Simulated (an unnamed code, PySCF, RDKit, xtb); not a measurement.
# CH5AlNO+: from the formula to a structure, part 2 of 3

Given the formula CH5AlNO+ (charge +1) and nothing else, which arrangement of the atoms is the most stable in the gas at 298.15 K, and what are its properties?

xtb, the unnamed code and PySCF; isolated molecules. Earlier steps stand in the parts before.

### Step 6. Third filter: density-functional geometries

6 candidates are relaxed at PBE0-D3(BJ)/def2-SVP (chosen among the lowest in one piece). The first, c048a:

The input, input.yaml:

```yaml
crystal:
  periodic: [false, false, false]
  atoms:
    - {symbol: C, position_ang: [-2.228558, 2.188897, -2.293434]}
    - {symbol: Al, position_ang: [-0.091235, 1.983787, -0.341785]}
    - {symbol: "N", position_ang: [-1.921020, 1.928636, -1.092520]}
    - {symbol: O, position_ang: [0.996130, 2.407619, -1.461083]}
    - {symbol: H, position_ang: [-1.437857, 2.467872, -2.987330]}
    - {symbol: H, position_ang: [-2.695209, 1.669659, -0.470888]}
    - {symbol: H, position_ang: [-3.250003, 2.147092, -2.670049]}
    - {symbol: H, position_ang: [1.746580, 2.641273, -2.000494]}
    - {symbol: H, position_ang: [-0.137385, 1.614524, 1.104659]}
basis:
  gaussian: {orbitals: def2-SVP}
total_charge: 1
hamiltonian: {xc: pbe0, dispersion: d3bj}
scf: {lower_state_search: "off"}
relax: {f_tol: 0.003}
```

On the command line:

```console
dft run input.yaml --threads 2 --pin off --max-ram 4350MiB --events-out events.jsonl --progress --plain --runs-dir runs
```

The log of the run, shortened:

```text
Warning: RAYON_NUM_THREADS=2 ignored (pool sized by the plan → 2); use --threads N
[...]
Functional definition: PBE0
  name "PBE0"
[...]
907 factors; integrals over basis functions are off by at most 4.0e-4 eV
[...]
mean field -11233.15852666 eV, -412.8109617465 hartree, gradient 2.9e-6 eV, S^2 0.000000; 0 other end points of the search recorded, 0 dependent functions left out
[...]
Atom 5 at    -2.736138     1.673423    -0.505140 Å, force    -0.000196     0.000100    -0.000185 eV/Å
Atom 6 at    -3.187455     2.162955    -2.697561 Å, force    -0.000203    -0.000046    -0.000054 eV/Å
Atom 7 at     1.671120     2.603404    -1.886680 Å, force    -0.000037    -0.000013    -0.000011 eV/Å
Atom 8 at     0.017137     1.615362     1.182758 Å, force     0.000046     0.000030    -0.000023 eV/Å
Dipole moment:    -0.503852    -0.053388    -0.053231 e Å
Checks for a lower state left out: stability, starts, cluster_reference, orbital_swaps, neighbouring_geometries, increment
```

It took 14 s on 2 threads of Arm Neoverse V2, shared host.

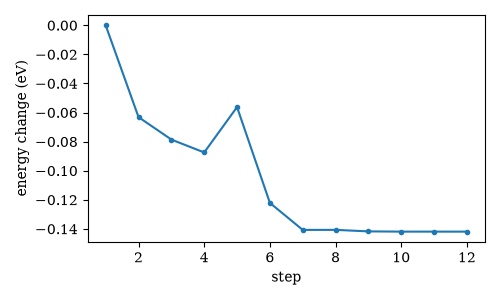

Energy along the run, all evaluated steps.

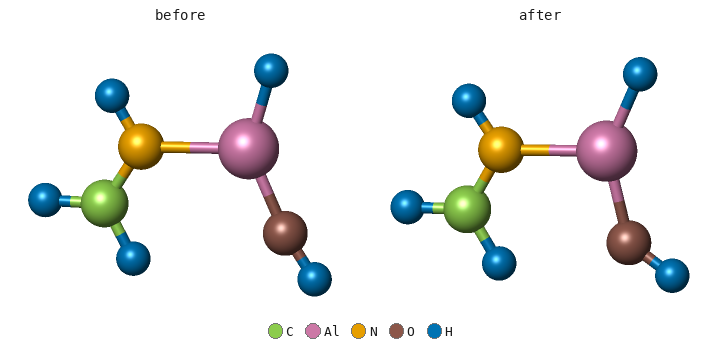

Before and after, at one scale.

After the run. Bond lengths: C1–N3 1.280 Å, Al2–N3 1.944 Å, Al2–O4 1.668 Å, C1–H5 1.098 Å, N3–H6 1.025 Å, C1–H7 1.098 Å, O4–H8 0.959 Å, Al2–H9 1.554 Å. Angles: C1–N3–Al2 122.8°, N3–Al2–O4 100.6°, C1–N3–H6 115.3°, Al2–N3–H6 121.9°, N3–C1–H5 118.5°, N3–C1–H7 121.5°, N3–Al2–H9 116.9°, O4–Al2–H9 142.5°, Al2–O4–H8 137.8°, H5–C1–H7 120.0°.

### Step 7. The relaxed candidates

```tsv
label	spin	r2SCAN-D4/def2-SVP (kcal/mol)	PBE0-D3(BJ)/def2-SVP, relaxed (kcal/mol)	time
c048a	singlet	0.0	0.0	14 s
c955b	singlet	0.0	1.1	15 s
c451a	singlet	12.1	9.8	20 s
c090b	singlet	12.0	10.4	9.3 s
c733a	singlet	12.7	13.9	15 s
c411a	singlet	14.4	16.4	11 s
```

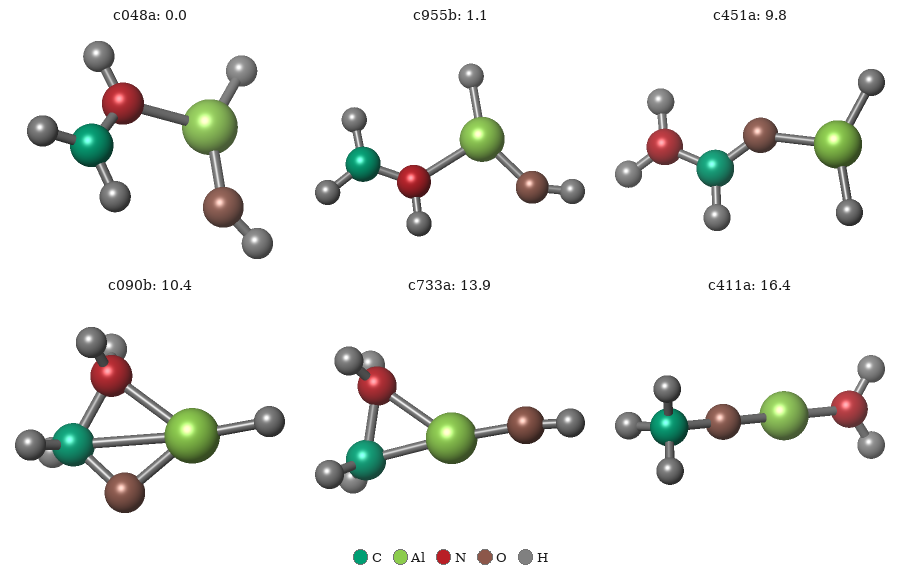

The relaxed structures, with energies at PBE0-D3(BJ)/def2-SVP in kcal/mol.

### Step 8. Harmonic analysis of the finalists

The lowest few in one piece go on as finalists (c090b, c733a, c411a drop out). Harmonic vibrations at PBE0-D3(BJ)/def2-SVP test each finalist and give the zero-point energy and the thermal terms. The first, c048a:

The input, input.yaml:

```yaml
crystal:
  periodic: [false, false, false]
  atoms:
    - {symbol: C, position_ang: [-2.165759, 2.197855, -2.296626]}
    - {symbol: Al, position_ang: [-0.125714, 1.973540, -0.322531]}
    - {symbol: N, position_ang: [-1.918899, 1.923596, -1.071437]}
    - {symbol: O, position_ang: [0.754832, 2.426350, -1.664526]}
    - {symbol: H, position_ang: [-1.327680, 2.472873, -2.951181]}
    - {symbol: H, position_ang: [-2.736138, 1.673423, -0.505140]}
    - {symbol: H, position_ang: [-3.187455, 2.162955, -2.697561]}
    - {symbol: H, position_ang: [1.671120, 2.603404, -1.886680]}
    - {symbol: H, position_ang: [0.017137, 1.615362, 1.182758]}
basis:
  gaussian: {orbitals: def2-SVP}
total_charge: 1
hamiltonian: {xc: {name: PBE0}, dispersion: d3bj}
scf: {lower_state_search: off}
phonons: {}
```

On the command line:

```console
dft run input.yaml --threads 2 --pin off --max-ram 4350MiB --events-out events.jsonl --progress --plain --runs-dir runs
```

The log of the run, shortened:

```text
Warning: RAYON_NUM_THREADS=2 ignored (pool sized by the plan → 2); use --threads N
[... 2 set-up lines as earlier in the session ...]
[...]
907 factors; integrals over basis functions are off by at most 4.7e-4 eV
[...]
mean field -11233.29807607 eV, -412.8160900925 hartree, gradient 3.5e-6 eV, S^2 0.000000; 0 other end points of the search recorded, 0 dependent functions left out
[...]
Atom 7 at     1.671120     2.603404    -1.886680 Å, force    -0.000037    -0.000014    -0.000011 eV/Å
Atom 8 at     0.017137     1.615362     1.182758 Å, force     0.000072     0.000036    -0.000034 eV/Å
Dipole moment:    -0.503849    -0.053389    -0.053229 e Å
Vibrations: 142.96 177.03 361.48 381.77 431.24 489.35 500.79 528.75 614.92 941.47 1100.12 1121.13 1179.92 1416.05 1454.92 1724.73 2091.79 3138.83 3268.12 3520.17 3981.81 cm⁻¹, zero-point energy 1.770949 eV
Checks for a lower state left out: stability, starts, cluster_reference, orbital_swaps, neighbouring_geometries, increment
```

It took 47 s on 2 threads of Arm Neoverse V2, shared host.

### Step 9. Zero-point energy and free-energy terms

At 298.15 K and 1 atm, ideal gas, rigid rotor and harmonic oscillator:

```tsv
label	SMILES	spin	point group	lowest mode (cm⁻¹)	zero-point (kcal/mol)	G − E (kcal/mol)
c048a	C=[NH+][AlH][OH]	singlet	Cs	143	40.8	22.9
c955b	C=[NH+][AlH][OH]	singlet	Cs	102	40.6	22.4
c451a	[NH2+]=C[O][AlH2]	singlet	Cs	89	39.6	21.3
```

### Step 10. Last filter: a higher level

Each finalist gets a single point at CCSD(T)/def2-TZVP.

c048a, CCSD(T)/def2-TZVP:

input.yaml, as its differences from that of step 8:

```diff
@@ -13,6 +13,4 @@
 basis:
-  gaussian: {orbitals: def2-SVP}
+  gaussian: {orbitals: def2-TZVP}
 total_charge: 1
-hamiltonian: {xc: {name: PBE0}, dispersion: d3bj}
-scf: {lower_state_search: off}
-phonons: {}
+correlation: {method: ccsd_t, frozen_orbitals: {H: 0, O: 1, Al: 5, C: 1, "N": 1}}
```

On the command line:

```console
dft run input.yaml --threads 2 --pin off --max-ram 4350MiB --events-out events.jsonl --progress --plain --runs-dir runs
```

The log of the run, shortened:

```text
Warning: RAYON_NUM_THREADS=2 ignored (pool sized by the plan → 2); use --threads N
Functional definition: HF
  name "HF"
[...]
1073 factors; integrals over basis functions are off by at most 1.3e-3 eV
[...]
mean field -11209.47306774 eV, -411.9405371856 hartree, gradient 1.9e-6 eV, S^2 0.000000; 0 other end points of the search recorded, 0 dependent functions left out
8 core orbitals not correlated: weight in the atoms' cores, before any rotation towards them, 1.000 or more for the frozen orbitals, at most 0.000 for the correlated occupied ones
reference -11209.47306774 eV, -411.9405371856 hartree; 11, 11 occupied and 141, 141 virtual orbitals, 1073 factors
second order -17.74354432 eV of doubles, -0.00000000 eV of singles
cycle   1  -17.98153820 eV  change   -2.4e-1 eV  update   9.6e-2
[...]
cycle  10  -18.55572434 eV  change   -4.2e-7 eV  update   1.5e-5
perturbative correction -0.68788410 eV, -0.0252792746 hartree
Total energy: -11228.71667618 eV, -412.6477267520 hartree
```

Run time: 19 s. Hardware: 2 threads of Arm Neoverse V2, shared host; peak memory 1.2 GiB.

### Step 11. c955b at CCSD(T)/def2-TZVP

The input, input.yaml:

```yaml
crystal:
  periodic: [false, false, false]
  atoms:
    - {symbol: C, position_ang: [-0.454336, 1.424220, 0.626820]}
    - {symbol: Al, position_ang: [0.586921, -0.630586, -1.149567]}
    - {symbol: N, position_ang: [0.247319, 0.367532, 0.481044]}
    - {symbol: O, position_ang: [1.559113, -1.868621, -0.631177]}
    - {symbol: H, position_ang: [2.024664, -2.640685, -0.956692]}
    - {symbol: H, position_ang: [0.684330, 0.004707, 1.336644]}
    - {symbol: H, position_ang: [-0.575540, 1.904716, 1.606803]}
    - {symbol: H, position_ang: [-0.953943, 1.872808, -0.242702]}
    - {symbol: H, position_ang: [-0.106774, -0.023187, -2.403406]}
basis:
  gaussian: {orbitals: def2-TZVP}
correlation: {method: ccsd_t, frozen_orbitals: {H: 0, O: 1, Al: 5, C: 1, "N": 1}}
total_charge: 1
```

On the command line:

```console
dft run input.yaml --threads 2 --pin off --max-ram 4350MiB --events-out events.jsonl --progress --plain --runs-dir runs
```

The log of the run, shortened:

```text
Warning: RAYON_NUM_THREADS=2 ignored (pool sized by the plan → 2); use --threads N
[... 2 set-up lines as earlier in the session ...]
[...]
1074 factors; integrals over basis functions are off by at most 1.1e-3 eV
[...]
mean field -11209.43703928 eV, -411.9392131644 hartree, gradient 2.2e-6 eV, S^2 0.000000; 0 other end points of the search recorded, 0 dependent functions left out
8 core orbitals not correlated: weight in the atoms' cores, before any rotation towards them, 1.000 or more for the frozen orbitals, at most 0.000 for the correlated occupied ones
reference -11209.43703928 eV, -411.9392131644 hartree; 11, 11 occupied and 141, 141 virtual orbitals, 1074 factors
second order -17.74215328 eV of doubles, -0.00000000 eV of singles
cycle   1  -17.97800954 eV  change   -2.4e-1 eV  update   9.6e-2
[...]
cycle  10  -18.55249073 eV  change   -2.7e-5 eV  update   1.9e-5
perturbative correction -0.68665417 eV, -0.0252340752 hartree
Total energy: -11228.67618418 eV, -412.6462386985 hartree
```

It took 19 s on 2 threads of Arm Neoverse V2, shared host; peak memory 1.2 GiB.

### Step 12. Free energies and the winner

Energies in kcal/mol from c048a; G adds the thermal terms to the CCSD(T)/def2-TZVP energy. The columns left of the relaxed level are at the tight-binding geometries.

```tsv
label	SMILES	spin	GFN2-xTB	HF/STO-3G	r2SCAN-D4/def2-SVP	PBE0-D3(BJ)/def2-SVP	HF/def2-TZVP	MP2/def2-TZVP	CCSD(T)/def2-TZVP	G	share at equilibrium	T1
c048a	C=[NH+][AlH][OH]	singlet	0.0	0.0	0.0	0.0	0.0	0.0	0.0	0.0	66.7 %	0.015
c955b	C=[NH+][AlH][OH]	singlet	-0.9	-0.1	0.0	1.1	0.8	0.9	0.9	0.4	33.3 %	0.015
c451a	[NH2+]=C[O][AlH2]	singlet	6.4	2.1	12.1	9.8	16.2	20.2	19.5	17.9	< 0.1 %	0.015
```

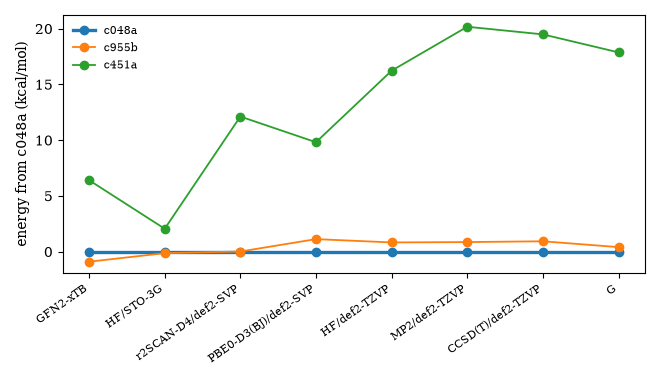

The finalists at each level, measured from c048a.

Lowest found: c048a, `C=[NH+][AlH][OH]`, a singlet of point group Cs. Bond lengths: C1–N3 1.280 Å, Al2–N3 1.944 Å, Al2–O4 1.668 Å, C1–H5 1.098 Å, N3–H6 1.025 Å, C1–H7 1.098 Å, O4–H8 0.959 Å, Al2–H9 1.554 Å. Angles: C1–N3–Al2 122.8°, N3–Al2–O4 100.6°, C1–N3–H6 115.3°, Al2–N3–H6 121.9°, N3–C1–H5 118.5°, N3–C1–H7 121.5°, N3–Al2–H9 116.9°, O4–Al2–H9 142.5°, Al2–O4–H8 137.8°, H5–C1–H7 120.0°.

```xyz
9

C    -2.1658    2.1979   -2.2966
Al   -0.1257    1.9735   -0.3225
N    -1.9189    1.9236   -1.0714
O     0.7548    2.4263   -1.6645
H    -1.3277    2.4729   -2.9512
H    -2.7361    1.6734   -0.5051
H    -3.1875    2.1630   -2.6976
H     1.6711    2.6034   -1.8867
H     0.0171    1.6154    1.1828
```

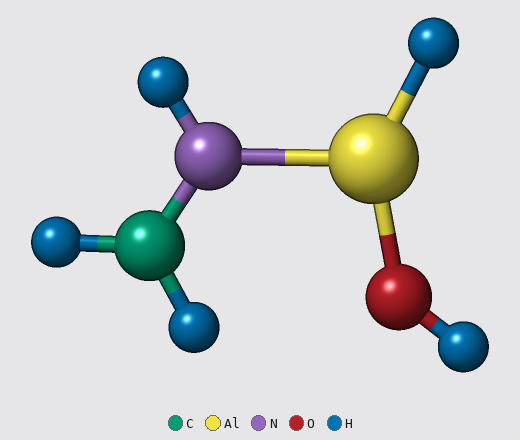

The lowest structure found, seen from a chosen angle (carbon teal, aluminium yellow, nitrogen purple, oxygen red, hydrogen blue).

### Step 13. Density, orbitals and dipole (PBE0/def2-TZVPD)

The input, input.yaml:

```yaml
crystal:
  periodic: [false, false, false]
  atoms:
    - {symbol: C, position_ang: [-2.165759, 2.197855, -2.296626]}
    - {symbol: Al, position_ang: [-0.125714, 1.973540, -0.322531]}
    - {symbol: N, position_ang: [-1.918899, 1.923596, -1.071437]}
    - {symbol: O, position_ang: [0.754832, 2.426350, -1.664526]}
    - {symbol: H, position_ang: [-1.327680, 2.472873, -2.951181]}
    - {symbol: H, position_ang: [-2.736138, 1.673423, -0.505140]}
    - {symbol: H, position_ang: [-3.187455, 2.162955, -2.697561]}
    - {symbol: H, position_ang: [1.671120, 2.603404, -1.886680]}
    - {symbol: H, position_ang: [0.017137, 1.615362, 1.182758]}
basis:
  gaussian: {orbitals: def2-TZVPD}
total_charge: 1
magnetization: {spin_polarized: false}
hamiltonian: {xc: pbe0}
output: {forces: true, orbitals: {seedname: orbitals}}
```

On the command line:

```console
dft run input.yaml --threads 2 --pin off --max-ram 4350MiB --events-out events.jsonl --progress --plain --runs-dir runs
```

The log of the run, shortened:

```text
Warning: RAYON_NUM_THREADS=2 ignored (pool sized by the plan → 2); use --threads N
[... 2 set-up lines as earlier in the session ...]
[...]
1086 factors; their error is unknown
[...]
mean field -11241.08137070 eV, -413.1021208945 hartree, gradient 1.1e-5 eV, S^2 0.000000; 0 other end points of the search recorded, 0 dependent functions left out
[...]
reference -11241.08140606 eV, -413.1021221942 hartree; 19, 19 occupied and 183, 183 virtual orbitals, 1086 factors
[...]
Atom 4 at    -1.327680     2.472873    -2.951181 Å, force    -0.287127    -0.089085     0.203923 eV/Å
Atom 5 at    -2.736138     1.673423    -0.505140 Å, force     0.207136     0.068552    -0.163749 eV/Å
Atom 6 at    -3.187455     2.162955    -2.697561 Å, force     0.310453     0.007685     0.133358 eV/Å
Atom 7 at     1.671120     2.603404    -1.886680 Å, force    -0.164461    -0.057035     0.140669 eV/Å
Atom 8 at     0.017137     1.615362     1.182758 Å, force     0.003634     0.005706    -0.020785 eV/Å
Dipole moment:    -0.535291    -0.062238    -0.034536 e Å
```

Wall time 4.2 s (2 threads of Arm Neoverse V2, shared host).

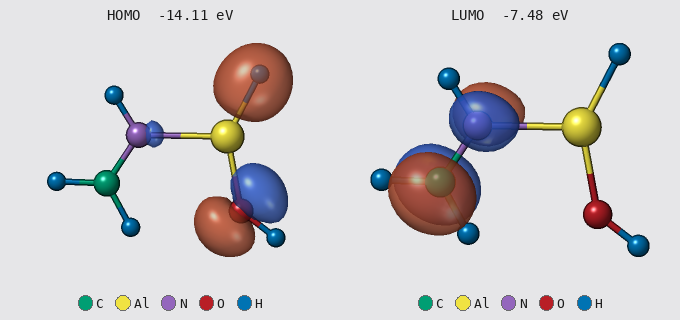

Frontier orbitals of this run, surfaces at ±0.2 Å^-3/2.

### Step 14. Frequencies after a tight-binding relaxation (GFN2-xTB)

The input, start.xyz:

```xyz
9
c048a
C     -2.165759     2.197855    -2.296626
Al    -0.125714     1.973540    -0.322531
N     -1.918899     1.923596    -1.071437
O      0.754832     2.426350    -1.664526
H     -1.327680     2.472873    -2.951181
H     -2.736138     1.673423    -0.505140
H     -3.187455     2.162955    -2.697561
H      1.671120     2.603404    -1.886680
H      0.017137     1.615362     1.182758
```

On the command line:

```console
xtb start.xyz --gfn 2 --ohess tight --chrg 1
```

The log of the run, shortened:

```text
[...]
         ::                     SUMMARY                     ::
         :::::::::::::::::::::::::::::::::::::::::::::::::::::
         :: total energy             -12.378708813058 Eh    ::
         :: gradient norm              0.000225427585 Eh/a0 ::
         :: HOMO-LUMO gap              2.985465978121 eV    ::
         ::.................................................::
         :: SCC energy               -12.524861230455 Eh    ::
         :: -> isotropic ES            0.141073957264 Eh    ::
         :: -> anisotropic ES         -0.011877736720 Eh    ::
         :: -> anisotropic XC          0.004457435300 Eh    ::
         :: -> dispersion             -0.003045560147 Eh    ::
         :: repulsion energy           0.146152417397 Eh    ::
         :: add. restraining           0.000000000000 Eh    ::
         :: total charge               1.000000000000 e     ::
         :::::::::::::::::::::::::::::::::::::::::::::::::::::
[...]
          | TOTAL ENERGY              -12.378708813058 Eh   |
          | TOTAL ENTHALPY            -12.310699199758 Eh   |
          | TOTAL FREE ENERGY         -12.347453057129 Eh   |
          | GRADIENT NORM               0.000225410942 Eh/α |
[...]
```

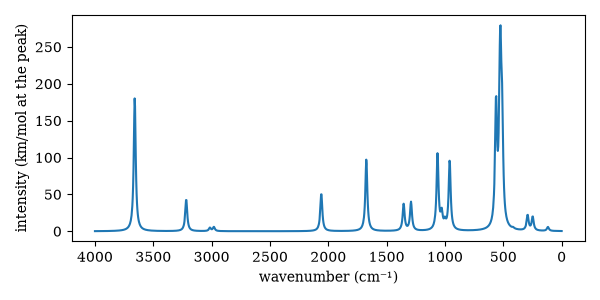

Harmonic infrared spectrum, unscaled, lines broadened by 10 cm⁻¹.

(Continued in part 3 of 3.)
